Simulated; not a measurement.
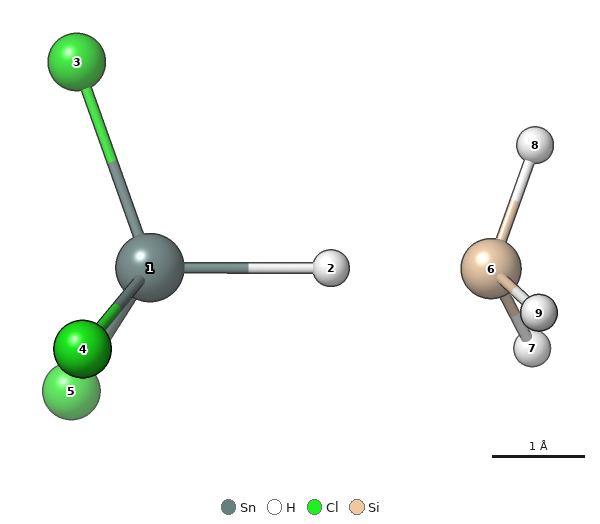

The structure as given in the input (ball-and-stick view, seen on its broad side; atoms are numbered from 1 in the order of the input). Sticks mark near contacts. Bond lengths as drawn: Cl–Sn 2.41 Å, H–Si 1.46 Å and H–Sn 1.99 Å.

SnSiH4Cl3: geometry relaxation

The run: geometry relaxation of SnSiH4Cl3, multiplicity 2. Method and program: UKS PBE/def2-SVP.

The input holds or restrains some coordinates. It belongs to a series of runs on one base structure; here: pulled along the bonds that form and break, towards end B. Figures and captions count atoms from 1; the log counts them from 0 in places.

**The program's output**
```
The last accepted step is kept in [file] (removed where the run ends without a failure and the disk answers)
Engine: dft, aarch64-unknown-linux-gnu
Functional definition: PBE
  parameter kappa = 0.804
  parameter beta = 0.06672455060314922
  exchange = pbe_x(kappa = kappa, mu = beta*pi^2/3)
  correlation = pbe_c(beta = beta)
1304 factors; their error is unknown
mean field evaluation 1: about -51308.4847 eV, gradient 1.7e1 eV
mean field evaluation 2: about -51304.9388 eV, gradient 3.0e1 eV
mean field evaluation 4: about -51310.2982 eV, gradient 1.1e0 eV
mean field evaluation 8: about -51310.2367 eV, gradient 2.2e-2 eV
mean field evaluation 16: about -51310.2367 eV, gradient 2.7e-5 eV
mean field -51310.23674869 eV, -1885.6164211866 hartree, gradient 2.7e-5 eV, S^2 0.751823; 0 other end points of the search recorded, 0 dependent functions left out
the calculation of the forces begins
reference -51310.23679227 eV, -1885.6164227881 hartree; 46, 45 occupied and 72, 73 virtual orbitals, 1304 factors
relax step   1: F+E_penalty+E_count = -51310.23674869 eV  Δ(F+E_penalty+E_count) = +0.000e0 eV  max|allowed force component| = 1.756e0 eV/Å  E_restraint = 14.88750000 eV  max|allowed force component, restraints' pulls added| = 3.926e1 eV/Å  Δτ_max = 0.0000 Å  (28 SCF iters, accepted)
  distance H 1 - Si 5 = 1.7600 Å
  distance Sn 0 - H 1 = 1.9900 Å
these checks for a lower state are left out or cut short: starts, cluster_reference, orbital_swaps, neighbouring_geometries, increment
1304 factors; their error is unknown
mean field -51310.47634228 eV, -1885.6252260887 hartree, gradient 2.6e-5 eV, S^2 0.751340; 0 other end points of the search recorded, 0 dependent functions left out
the calculation of the forces begins
reference -51310.47638618 eV, -1885.6252277021 hartree; 46, 45 occupied and 72, 73 virtual orbitals, 1304 factors
relax step   2: F+E_penalty+E_count = -51310.47634228 eV  Δ(F+E_penalty+E_count) = -2.396e-1 eV  max|allowed force component| = 7.377e-1 eV/Å  E_restraint = 5.32560313 eV  max|allowed force component, restraints' pulls added| = 2.055e1 eV/Å  Δτ_max = 0.1949 Å  (34 SCF iters, accepted)
  distance H 1 - Si 5 = 1.5457 Å
  distance Sn 0 - H 1 = 2.3503 Å
these checks for a lower state are left out or cut short: starts, cluster_reference, orbital_swaps, neighbouring_geometries, increment
1304 factors; their error is unknown
mean field -51310.30740451 eV, -1885.6190177404 hartree, gradient 2.1e-5 eV, S^2 0.751625; 0 other end points of the search recorded, 0 dependent functions left out
the calculation of the forces begins
reference -51310.30744864 eV, -1885.6190193619 hartree; 46, 45 occupied and 72, 73 virtual orbitals, 1304 factors
relax step   3: F+E_penalty+E_count = -51310.30740451 eV  Δ(F+E_penalty+E_count) = +1.689e-1 eV  max|allowed force component| = 1.916e0 eV/Å  E_restraint = 0.66731261 eV  max|allowed force component, restraints' pulls added| = 5.003e0 eV/Å  Δτ_max = 0.1982 Å  (30 SCF iters, accepted)
  distance H 1 - Si 5 = 1.4211 Å
  distance Sn 0 - H 1 = 2.7327 Å
these checks for a lower state are left out or cut short: starts, cluster_reference, orbital_swaps, neighbouring_geometries, increment
1304 factors; their error is unknown
mean field evaluation 32: about -51310.5206 eV, gradient 5.8e0 eV
mean field -51310.51207884 eV, -1885.6265393831 hartree, gradient 2.2e-5 eV, S^2 0.751814; 0 other end points of the search recorded, 0 dependent functions left out
the calculation of the forces begins
reference -51310.51212393 eV, -1885.6265410403 hartree; 46, 45 occupied and 72, 73 virtual orbitals, 1304 factors
relax step   4: F+E_penalty+E_count = -51310.51207884 eV  Δ(F+E_penalty+E_count) = -2.047e-1 eV  max|allowed force component| = 8.602e-1 eV/Å  E_restraint = 0.00953884 eV  max|allowed force component, restraints' pulls added| = 2.054e-1 eV/Å  Δτ_max = 0.1967 Å  (30 SCF iters, accepted)
  distance H 1 - Si 5 = 1.4704 Å
  distance Sn 0 - H 1 = 2.9170 Å
these checks for a lower state are left out or cut short: starts, cluster_reference, orbital_swaps, neighbouring_geometries, increment
1304 factors; their error is unknown
mean field -51310.60543157 eV, -1885.6299700327 hartree, gradient 2.5e-5 eV, S^2 0.751685; 0 other end points of the search recorded, 0 dependent functions left out
the calculation of the forces begins
reference -51310.60547707 eV, -1885.6299717047 hartree; 46, 45 occupied and 72, 73 virtual orbitals, 1304 factors
relax step   5: F+E_penalty+E_count = -51310.60543157 eV  Δ(F+E_penalty+E_count) = -9.335e-2 eV  max|allowed force component| = 7.980e-1 eV/Å  E_restraint = 0.00561194 eV  max|allowed force component, restraints' pulls added| = 5.438e-1 eV/Å  Δτ_max = 0.2000 Å  (34 SCF iters, accepted)
  distance H 1 - Si 5 = 1.4727 Å
  distance Sn 0 - H 1 = 2.9254 Å
these checks for a lower state are left out or cut short: starts, cluster_reference, orbital_swaps, neighbouring_geometries, increment
1304 factors; their error is unknown
mean field -51310.61781530 eV, -1885.6304251262 hartree, gradient 8.4e-6 eV, S^2 0.751619; 0 other end points of the search recorded, 0 dependent functions left out
the calculation of the forces begins
reference -51310.61786094 eV, -1885.6304268035 hartree; 46, 45 occupied and 72, 73 virtual orbitals, 1304 factors
relax step   6: F+E_penalty+E_count = -51310.61781530 eV  Δ(F+E_penalty+E_count) = -1.238e-2 eV  max|allowed force component| = 6.208e-1 eV/Å  E_restraint = 0.00652152 eV  max|allowed force component, restraints' pulls added| = 4.933e-2 eV/Å  Δτ_max = 0.0569 Å  (30 SCF iters, accepted)
  distance H 1 - Si 5 = 1.4808 Å
  distance Sn 0 - H 1 = 2.9397 Å
1304 factors; their error is unknown
mean field evaluation 64: about -51310.6178 eV, gradient 2.6e-2 eV
```

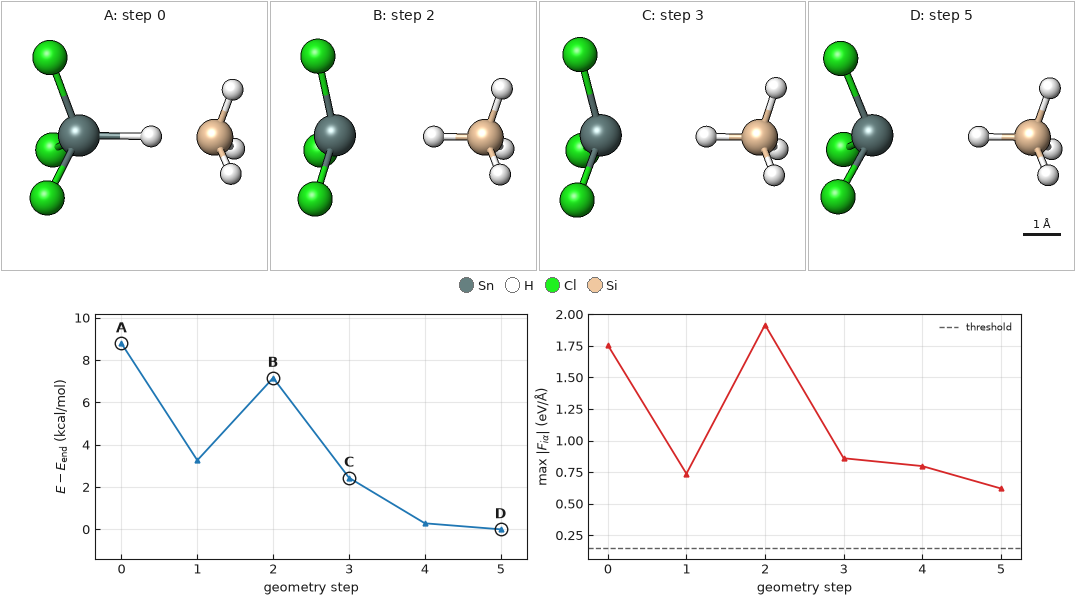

Frames of the restrained relaxation (ball-and-stick view, seen at a tilt) above the curves, on which the letters mark them (the first geometry is step 0 here and step 1 in the log).

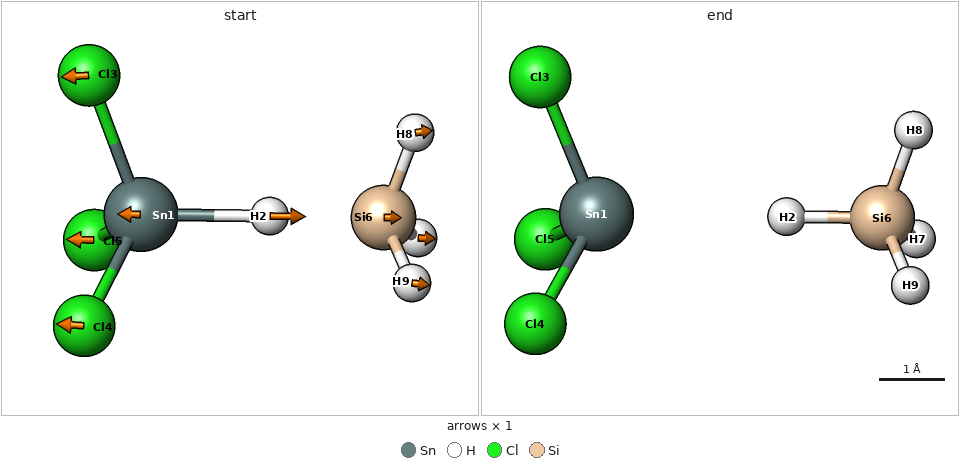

Before (left) and after (right) the restrained relaxation, at one scale (ball-and-stick view, seen at a tilt). The orange arrows give the displacements, at true length. The energy falls by 8.79 kcal/mol in 5 geometry steps. Largest force component: 1.8 eV/Å at the start, 0.62 eV/Å at the end. The largest move after the best rigid fit is that of H2, 0.57 Å. By element the largest moves are H 0.57 Å, Cl 0.45 Å, Sn 0.38 Å, Si 0.29 Å. Among the contacts that change: Sn1–H2 1.990 → 2.940 Å, H2–Si6 1.760 → 1.481 Å, Si6–H7 1.460 → 1.501 Å, Sn1–Cl3 2.410 → 2.402 Å. Bonds break: Sn1–H2 (1.99 → 2.94 Å). (Atoms are counted from 1 in the order of the input.)

```
mean field -51310.61781530 eV, -1885.6304251262 hartree, gradient 8.4e-6 eV, S^2 0.751619; 4 other end points of the search recorded, 0 dependent functions left out
the calculation of the forces begins
reference -51310.61786094 eV, -1885.6304268035 hartree; 46, 45 occupied and 72, 73 virtual orbitals, 1304 factors
Total energy: -51310.61786094 eV, -1885.6304268035 hartree
Atom 0 at     0.000889     0.000002    -0.378886 Å, force     0.000299     0.000001    -0.039958 eV/Å
Atom 1 at    -0.000885    -0.000015     2.560801 Å, force    -0.000140    -0.000002    -0.620841 eV/Å
Atom 2 at     2.239774     0.000024    -1.249594 Å, force    -0.017737     0.000015     0.023559 eV/Å
Atom 3 at    -1.118555     1.939173    -1.248997 Å, force     0.008649    -0.015313     0.023279 eV/Å
Atom 4 at    -1.118518    -1.939190    -1.248998 Å, force     0.008676     0.015296     0.023278 eV/Å
Atom 5 at    -0.000240    -0.000003     4.041650 Å, force     0.000195     0.000013     0.604769 eV/Å
Atom 6 at    -0.768393    -1.196618     4.523255 Å, force    -0.000752    -0.001124    -0.004703 eV/Å
Atom 7 at     1.420455    -0.067118     4.522280 Å, force     0.001408    -0.000094    -0.004678 eV/Å
Atom 8 at    -0.652125     1.263745     4.523189 Å, force    -0.000600     0.001208    -0.004705 eV/Å
Dipole moment:    -0.000094    -0.000002     0.609456 e Å
```

**Trajectory as extended XYZ (Å, eV, eV/Å), 6 frames, from step=1 to step=6**
```
9
Properties=species:S:1:pos:R:3:forces:R:3 step=1 energy=-51310.23675
Sn    0.0000    0.0000    0.0000    0.0185   0.0000  -0.6472
H     0.0000    0.0000    1.9900   -0.0001   0.0000   1.7557
Cl    2.2726    0.0000   -0.8025   -0.0619   0.0001  -0.0016
Cl   -1.1351    1.9666   -0.8025    0.0217  -0.0382  -0.0079
Cl   -1.1351   -1.9666   -0.8025    0.0218   0.0381  -0.0079
Si    0.0000    0.0000    3.7500   -0.0004  -0.0006  -1.2714
H    -0.7436   -1.1581    4.2374   -0.4350  -0.6771   0.0600
H     1.3747   -0.0649    4.2374    0.8047  -0.0383   0.0602
H    -0.6311    1.2230    4.2374   -0.3694   0.7159   0.0602
9
Properties=species:S:1:pos:R:3:forces:R:3 step=2 energy=-51310.47634
Sn    0.0002    0.0000   -0.1654    0.0182   0.0000   0.7377
H     0.0000    0.0000    2.1849   -0.0001   0.0000   0.2907
Cl    2.2757    0.0000   -0.8052    0.5507   0.0001  -0.3224
Cl   -1.1368    1.9695   -0.8052   -0.2845   0.4916  -0.3274
Cl   -1.1368   -1.9695   -0.8052   -0.2843  -0.4917  -0.3274
Si    0.0000    0.0000    3.7306   -0.0003  -0.0004  -0.1833
H    -0.7464   -1.1625    4.2367   -0.3153  -0.4907   0.0439
H     1.3799   -0.0651    4.2367    0.5832  -0.0278   0.0441
H    -0.6335    1.2276    4.2367   -0.2677   0.5189   0.0441
9
Properties=species:S:1:pos:R:3:forces:R:3 step=3 energy=-51310.30740
Sn    0.0006    0.0000   -0.3637    0.0045   0.0000   1.2160
H    -0.0001    0.0000    2.3691    0.0001   0.0000  -1.9164
Cl    2.3123    0.0000   -0.8301    0.7199   0.0001  -0.4160
Cl   -1.1552    2.0014   -0.8302   -0.3623   0.6278  -0.4171
Cl   -1.1552   -2.0014   -0.8302   -0.3622  -0.6279  -0.4171
Si    0.0000    0.0000    3.7901   -0.0001  -0.0001   1.3498
H    -0.7578   -1.1802    4.2466   -0.2450  -0.3813   0.2003
H     1.4009   -0.0662    4.2466    0.4529  -0.0216   0.2002
H    -0.6431    1.2463    4.2466   -0.2079   0.4030   0.2004
9
Properties=species:S:1:pos:R:3:forces:R:3 step=4 energy=-51310.51208
Sn    0.0008    0.0000   -0.4498    0.0010   0.0000   0.4844
H    -0.0005    0.0000    2.4672    0.0003   0.0000  -0.8602
Cl    2.3563    0.0000   -1.0219   -0.1490   0.0000  -0.1460
Cl   -1.1771    2.0397   -1.0216    0.0739  -0.1279  -0.1464
Cl   -1.1770   -2.0397   -1.0216    0.0740   0.1279  -0.1464
Si   -0.0001    0.0000    3.9376    0.0000   0.0000   0.5173
H    -0.7721   -1.2023    4.3850   -0.0199  -0.0308   0.0993
H     1.4272   -0.0675    4.3847    0.0365  -0.0018   0.0988
H    -0.6552    1.2698    4.3850   -0.0168   0.0326   0.0992
9
Properties=species:S:1:pos:R:3:forces:R:3 step=5 energy=-51310.60543
Sn    0.0010    0.0000   -0.3756    0.0001   0.0000  -0.1072
H    -0.0008    0.0000    2.5499    0.0001   0.0000  -0.7980
Cl    2.2742    0.0000   -1.2043   -0.1920   0.0000   0.0472
Cl   -1.1359    1.9685   -1.2038    0.0959  -0.1654   0.0469
Cl   -1.1359   -1.9685   -1.2038    0.0959   0.1654   0.0469
Si   -0.0002    0.0000    4.0226    0.0001   0.0000   0.6188
H    -0.7701   -1.1993    4.4868   -0.0133  -0.0206   0.0486
H     1.4237   -0.0673    4.4860    0.0244  -0.0012   0.0482
H    -0.6536    1.2666    4.4867   -0.0112   0.0218   0.0486
9
Properties=species:S:1:pos:R:3:forces:R:3 step=6 energy=-51310.61781
Sn    0.0009    0.0000   -0.3789    0.0003   0.0000  -0.0400
H    -0.0009    0.0000    2.5608   -0.0001   0.0000  -0.6208
Cl    2.2398    0.0000   -1.2496   -0.0177   0.0000   0.0236
Cl   -1.1186    1.9392   -1.2490    0.0086  -0.0153   0.0233
Cl   -1.1185   -1.9392   -1.2490    0.0087   0.0153   0.0233
Si   -0.0002    0.0000    4.0416    0.0002   0.0000   0.6048
H    -0.7684   -1.1966    4.5233   -0.0008  -0.0011  -0.0047
H     1.4205   -0.0671    4.5223    0.0014  -0.0001  -0.0047
H    -0.6521    1.2637    4.5232   -0.0006   0.0012  -0.0047
```

The run was set up as follows.

**The input**
```yaml
crystal:
  periodic: [false, false, false]
  atoms:
    - { symbol: Sn, position_ang: [0.0, 0.0, 0.0] }
    - { symbol: H, position_ang: [0.0, 0.0, 1.99] }
    - { symbol: Cl, position_ang: [2.2726, 0.0, -0.8025] }
    - { symbol: Cl, position_ang: [-1.1351, 1.9666, -0.8025] }
    - { symbol: Cl, position_ang: [-1.1351, -1.9666, -0.8025] }
    - { symbol: Si, position_ang: [0.0, 0.0, 3.75] }
    - { symbol: H, position_ang: [-0.7436, -1.1581, 4.2374] }
    - { symbol: H, position_ang: [1.3747, -0.0649, 4.2374] }
    - { symbol: H, position_ang: [-0.6311, 1.223, 4.2374] }
magnetization:
  spin_polarized: true
  initial_magnetization: 1
basis:
  gaussian: { orbitals: def2-SVP }
hamiltonian:
  xc: pbe
relax:
  f_tol: 0.15
  max_steps: 25
  restrain:
    - { distance: [1, 5], at: 1.46, k: 30.0 }
    - { distance: [0, 1], at: 2.94, k: 30.0 }
```

Launch command:
```bash
dft run input.yaml --threads 4 --pin off --max-ram 5120MiB --backend cpu --events-out ev --progress --plain --runs-dir out
```

**Key numbers**

- outcome: converged under the restraints of the input
- total energy: −51310.6179 eV
- mean-field energy: −51310.6179 eV
- ⟨S²⟩: 0.752
- largest force (length of the vector) at the end, held atoms and coordinates included: 0.621 eV/Å
- hardware: 4 threads of Arm Neoverse V1, 24 GiB of memory available, shared host
- wall time: 18 s (CPU time 67 s)
- peak memory: 0.22 GiB
